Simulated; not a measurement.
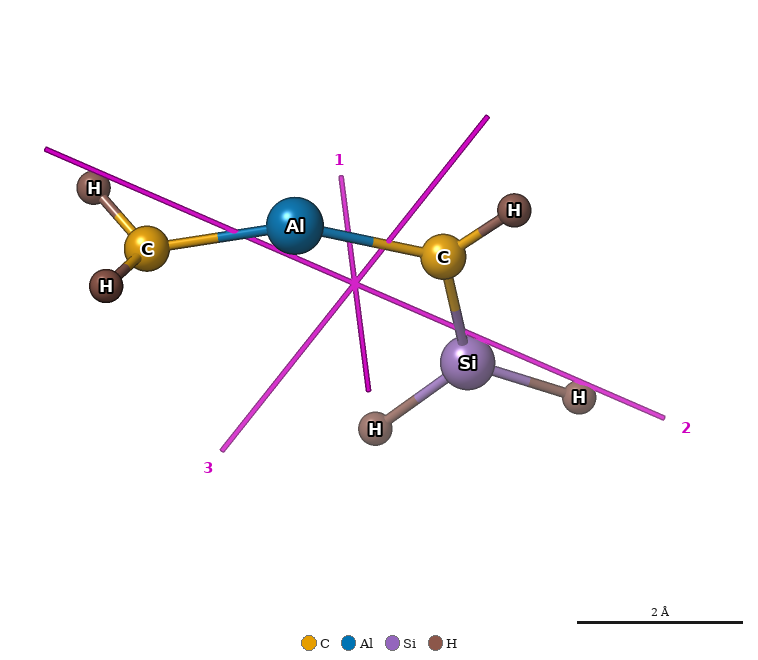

The three principal axes of inertia are drawn and numbered. Depth is shown by fading: the farther an atom, the more it takes the colour of the background. Computed geometry: PBE-D4/def2-SVP optimisation. No frequency run is at hand to confirm it as a minimum. Masses are those of the most abundant isotopes; constants are for the rigid equilibrium geometry.

### Which line is the a axis (least moment of inertia), which b and which c?

a is line 2, b is line 3, c is line 1; the moments are 35.7, 255, 287 u Å².

### What kind of rotor is it, and what are its rotational constants in GHz?

An asymmetric top (Cs): A = 14.2, B = 1.98, C = 1.76 GHz. Ray's parameter κ is −0.96, close to the prolate limit.

The run behind this (9 atoms in its input) needed 34 s on 2 threads of Arm Neoverse V2. The host was shared, and the program was a development build.
